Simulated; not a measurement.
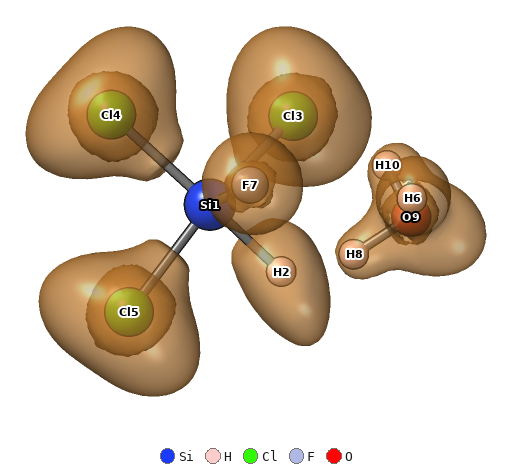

Cl₃FHSi···H₃O. Isosurface of the ELF at 0.75 (orange), seen at a tilt. Only the valence region is drawn (cores and ρ < 0.01 e/Å³ removed).

A transition-state structure; geometry: PBE0-D4/def2-TZVP.

Method: RKS PBE0-D4/def2-TZVPP.

```xyz
10

Si   -0.4573   -0.7741    0.7107
H     0.2524   -0.8692   -0.6826
Cl   -1.6862    0.8115   -0.3940
Cl   -1.9251   -0.8103    2.1749
Cl    0.0200   -2.7975    0.8599
H     1.4518    1.5755   -0.5952
F     0.6839    0.1485    1.3766
H     0.8150    0.1444   -1.0472
O     0.9219    1.1795   -1.3056
H    -0.0765    1.3920   -1.0973
```

What do the ELF domains correspond to?

The surface consists of one region around a hydrogen nucleus, three regions on Cl in which the atom's valence shell and bonds are merged, one region wrapped around F (its lone pairs, merged into a ring or cap) and one joined region spread over several atoms (H, O), in which their bonds and any lone pairs are merged.

Values along some short contacts:
H2···H8 (1.22 Å): the ELF is about 0.80 at the midpoint and 0.60 at its lowest between the atoms. Si–F (1.61 Å): the ELF peaks at about 0.85 in the valence shell of F, 0.6 Å from its nucleus, and is about 0.50 at the midpoint.

Cost: the PBE0-D4/def2-TZVPP run behind this (10 atoms in its input) took 3.2 s on 8 threads of Arm Neoverse V2. Launch command: `dft run in.yaml --threads 8 --pin off --events-out ev --progress --plain --max-ram 19148MiB`. The host was shared, so the time is rough. The program was a development build.
